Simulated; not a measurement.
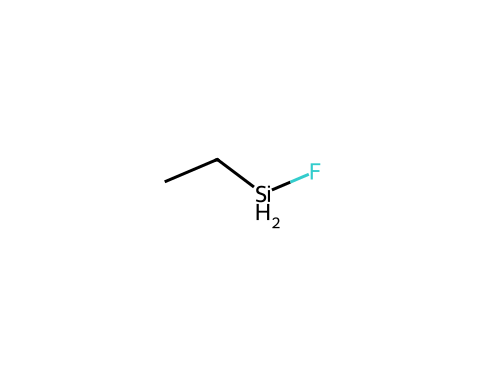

The drawing above gives the connectivity. The computed structure is the end point of a PBE-D4/def2-SVP optimisation. No frequency run is at hand to confirm it as a minimum.

Describe the 3D structure.

Formula C₂H₇FSi. Its SMILES string is `CC[SiH2]F`. It has no ring. Among its groups: Si–H bond. This geometry has C1 symmetry. Coordination: 2 C tetrahedral; 1 Si tetrahedral.

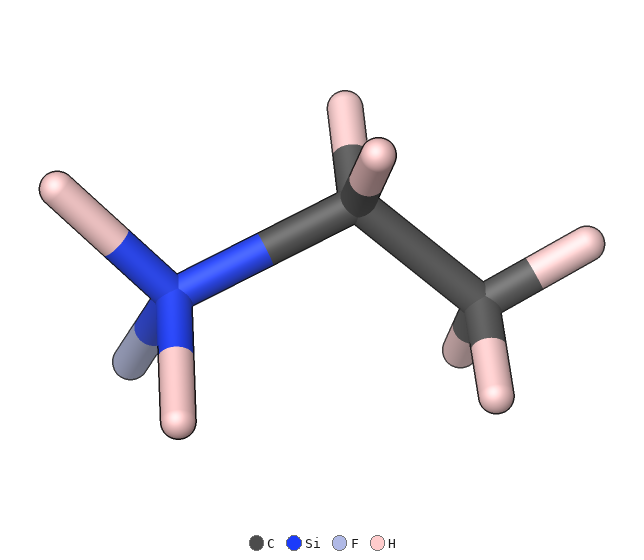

Timing: the run behind this (11 atoms in its input) needed 7.5 s of wall time on 2 threads of AMD EPYC 7R13. The host was shared, and the program was a development build.
